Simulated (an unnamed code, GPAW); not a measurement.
## H2 in line between two Cu chains: current against bias, fitted and tested on a withheld row

System: H2 in line between two Cu chains, 12 Cu and 2 H in the cell. Cell as run: a = 9.000, b = 9.000, c = 28.916 Å, angles 90.0, 90.0, 90.0°, 14 atoms.

Method: unnamed-code plane waves; relaxation of the junction with the lead ends held; GPAW LCAO, PAW setups; Landauer transmission from Green's functions with principal layers (ASE), zero bias (GPAW 26.7.0). Settings shared by all rows: DZP basis, PBE, grid spacing 0.2 Å, smearing width 0.1 eV, energies (-2, 2, 0.025) eV, broadening 0.0001 eV, 1×1×3 SCF mesh, 16 k-points along the leads, period 6.9 Å, temperature 300 K. The currents use the zero-bias T(E) throughout, which holds only while the bias is small against the distance to the nearest feature.

Current through one cell, from the zero-bias transmission. not self-consistent under bias; the bias window is split evenly.

The table, with one value held back:

| bias (V) | current (μA) |
| --- | --- |
| 0.1 | 6.1 |
| 0.2 | 12.3 |
| 0.5 | 32.1 |
| 1 | ? |
| 1.5 | 102.6 |
| 2 | 129.2 |

Fit the rows given and predict the current at bias = 1 V.

**Law.** With a transmission fixed at zero bias and a window split evenly, the current is odd in the bias: the first term is the conductance and the next ones follow the change of the transmission across the window. In symbols, I = c1 V + c3 V³ + c5 V⁵, with current in μA.

**Fit.** Least squares on 5 rows gives c1 = 62.635, c3 = 5.2333 and c5 = -1.1856.

| bias (V) | computed | fit | computed − fit |
| --- | --- | --- | --- |
| 0.1 | 6.1 | 6.27 | -0.17 |
| 0.2 | 12.3 | 12.57 | -0.27 |
| 0.5 | 32.1 | 31.93 | 0.17 |
| 1.5 | 102.6 | 102.61 | -0.01 |
| 2 | 129.2 | 129.20 | 0.00 |

In this fit the linear term is a conductance of 0.808 G₀ (G₀ = 77.48 μS).

**Prediction.** At bias = 1 V the law predicts 66.68 μA. The computed value is 67.0 μA, 0.32 above the prediction (0.5 % of it). The row lies between fitted rows, so this is an interpolation. The miss is 2 times the rms residual of the fit, 0.16.

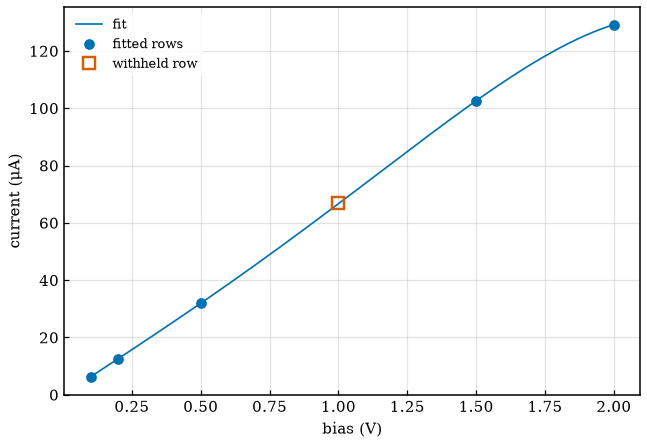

The rows, the fitted law and the withheld row.

Measured cost: 44 s on 1 thread of Arm Neoverse V1, shared host (GPAW, transmission, PBE, LCAO, Cu6H, 14 atoms, k-mesh 1×1×3, basis dzp, transverse mesh 1×1).

[Hosts, paths, dates, database ids (printed as entryN), source tags and the programs' standing remarks are cut or masked in the printed files.]
